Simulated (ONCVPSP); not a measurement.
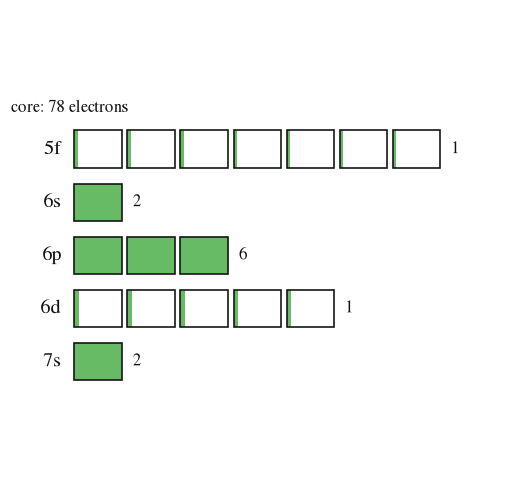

The valence shells of the reference configuration: a box for each of the 2l + 1 orbitals, shaded by the share of the shell that is filled, with the electron count at the right.

**Pseudopotential generation for Th**

System: thorium (Th, Z = 90), core [Xe] 4f14 5d10, reference valence 5f1 6s2 6p6 6d1 7s2, valence charge 12.
Method: ONCV potential, PBEsol, scalar-relativistic, made with ONCVPSP 4.0.1.

### Input
```
# ATOM AND REFERENCE CONFIGURATION
# atsym  z   nc   nv     iexc    psfile
  Th 90.00   13    5  -116133      upf
#
#   n    l    f
    1    0    2.00
    2    0    2.00
    2    1    6.00
    3    0    2.00
    3    1    6.00
    3    2   10.00
    4    0    2.00
    4    1    6.00
    4    2   10.00
    4    3   14.00
    5    0    2.00
    5    1    6.00
    5    2   10.00
    5    3    1.00
    6    0    2.00
    6    1    6.00
    6    2    1.00
    7    0    2.00
#
# PSEUDOPOTENTIAL AND OPTIMIZATION
# lmax
    3
#
#   l,   rc,      ep,       ncon, nbas, qcut
    0    2.00    0.00    4    8    5.40
    1    2.90    0.00    5    8    5.70
    2    4.00    0.00    3    8    3.70
    3    1.45    0.00    4    8    8.90
#
# LOCAL POTENTIAL
# lloc, lpopt,  rc(5),   dvloc0
    4    5    1.20    0.00
#
# VANDERBILT-KLEINMAN-BYLANDER PROJECTORs
# l, nproj, debl
    0    2    1.90
    1    1    3.00
    2    2    3.00
    3    2    3.20
#
# MODEL CORE CHARGE
# icmod, fcfact, rcfact
    3    5.50    1.05
#
# LOG DERIVATIVE ANALYSIS
# epsh1, epsh2, depsh
   -3.00    5.00    0.02
#
# OUTPUT GRID
# rlmax, drl
    6.00    0.01
#
# TEST CONFIGURATIONS
# ncnf
    4
# nvcnf
#   n    l    f
    5
    5    3    0.00
    6    0    2.00
    6    1    6.00
    6    2    2.00
    7    0    2.00
#
    5
    5    3    0.00
    6    0    2.00
    6    1    6.00
    6    2    2.00
    7    0    1.00
#
    5
    5    3    0.00
    6    0    2.00
    6    1    6.00
    6    2    2.00
    7    0    0.00
#
    6
    5    3    0.00
    6    0    2.00
    6    1    6.00
    6    2    2.00
    7    0    1.00
    7    1    1.00
#
```

Launched with:
```bash
oncvpsp.x < Th.dat > Th.out
```

### Output (extracts)
```
ONCVPSP  (Optimized Norm-Conservinng Vanderbilt PSeudopotential)
scalar-relativistic version 4.0.1

#   n    l    f        energy (Ha)
    1    0    2.00    -4.0433111E+03
    2    0    2.00    -7.4964778E+02
    2    1    6.00    -6.2706609E+02
    3    0    2.00    -1.8775364E+02
    3    1    6.00    -1.5354825E+02
    3    2   10.00    -1.2294293E+02
    4    0    2.00    -4.7071800E+01
    4    1    6.00    -3.5893874E+01
    4    2   10.00    -2.4329627E+01
    4    3   14.00    -1.1944088E+01
    5    0    2.00    -1.0249727E+01
    5    1    6.00    -6.8451316E+00
    5    2   10.00    -3.1935202E+00
    5    3    1.00    -4.7296808E-02
    6    0    2.00    -1.5943719E+00
    6    1    6.00    -7.8773091E-01
    6    2    1.00    -8.7622944E-02
    7    0    2.00    -1.5107508E-01

Reference configufation results
  iterations    26
  all-electron total energy (Ha)   -2.64410420D+04

Begin loop to  construct optimized pseudo wave functions
and semi-local pseudopoentials for all angular momenta

Calculating optimized projector #   1

 for l=   0

    Fraction of norm inside rc  0.829935
    Optimizing pswf for qcut=   5.39 a_B^-1,  ecut=  14.55 Ha
    Residual kinetic energy error=  4.74D-05 Ha
 ERROR pspot:  first pseudo wave function has node,          program will stop
 ERROR pspot: try changing psp parameters for this l
```

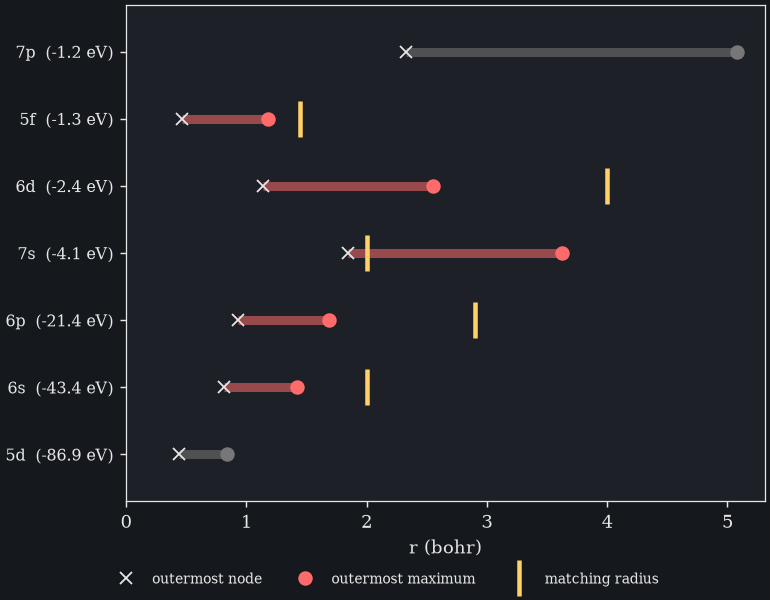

Outer shells of the all-electron reference atom: each bar runs from the outermost node (or the nucleus) to the outermost maximum of u(r); the tick is the radius chosen for the pseudo-wave. Shells without a tick have no pseudo-wave of their own. Levels, nodes and maxima are from ld1.x, scalar-relativistic.

- Radii against the shells: 6s: 2.00 bohr, outside the maximum; 6p: 2.90 bohr, outside the maximum; 7s: 2.00 bohr, between node and maximum; 6d: 4.00 bohr, outside the maximum; 5f: 1.45 bohr, outside the maximum.

### Outcome

| quantity | value |
| --- | --- |
| outcome | ended with an error |
| hardware | 1 CPU thread, shared host |

### Diagnosis

The generator stopped with the message “ERROR pspot: first pseudo wave function has node, program will stop”. In words: the optimised pseudo-wave of the first projector has a node, so the radial equation cannot be inverted for a potential. It was at work on the s channel when it stopped.

Time and hardware: the ONCVPSP run behind this lasted 0.3 s of wall time on one thread (processor not recorded).
